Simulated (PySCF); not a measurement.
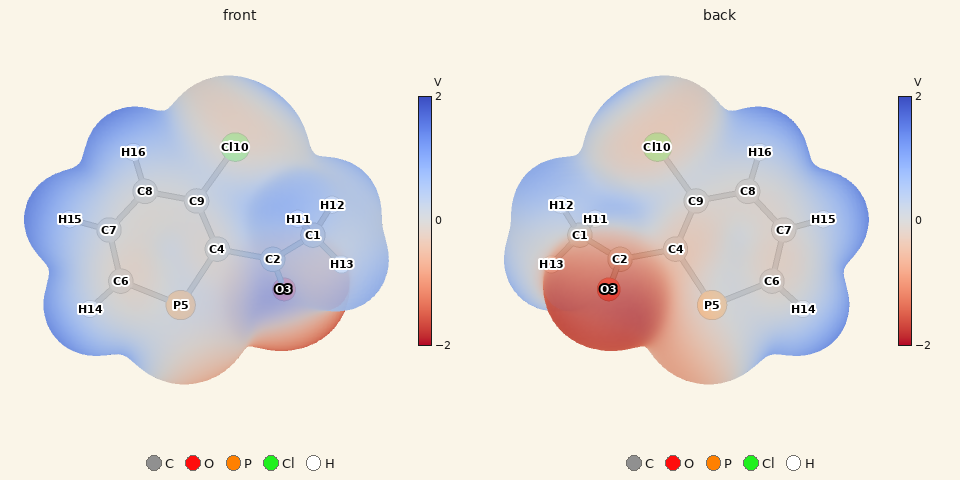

Figure 1: C₇H₆ClOP. The molecular electrostatic potential painted on the density surface at 0.002 e/bohr³, seen from the front and from behind; red is negative and blue positive.

Geometry: PBE0-D3(BJ)/def2-SVP.

Computed with PBE0/pcSseg-1, SCF density, gas phase, non-relativistic in PySCF.

```xyz
16

C    -2.6653    0.0979   -0.7187
C    -1.7628   -0.6390    0.2405
O    -2.1986   -1.4916    0.9788
C    -0.2765   -0.3910    0.2136
P     0.6488   -1.8847    0.2548
C     2.2651   -1.2732    0.2088
C     2.6201    0.0730    0.1870
C     1.6895    1.1055    0.1951
C     0.3107    0.8735    0.2019
Cl   -0.6878    2.3052    0.2672
H    -2.1247    0.5936   -1.5345
H    -3.2331    0.8621   -0.1674
H    -3.3862   -0.6294   -1.1178
H     3.0674   -2.0188    0.2077
H     3.6805    0.3435    0.1712
H     2.0318    2.1417    0.2054
```

Describe the electrostatic potential map.

Answer. The most negative region (about −1.7 V) lies over O3, the most positive (about +1.3 V) over H15 and H16. Cl10 shows a σ-hole: about +0.7 V at the tip opposite its bond, against about 0.0 V on its flanks. O3 is a likely acceptor of a hydrogen bond.

How polar is the molecule by this calculation?

Answer. Its dipole moment is 3.55 D.

Cost: the PBE0/pcSseg-1 NMR shielding run behind this (16 atoms in its input) took 81 s on one thread of Arm Neoverse V1, with a peak memory of 0.93 GiB. The host was shared with other jobs, which can slow a run.
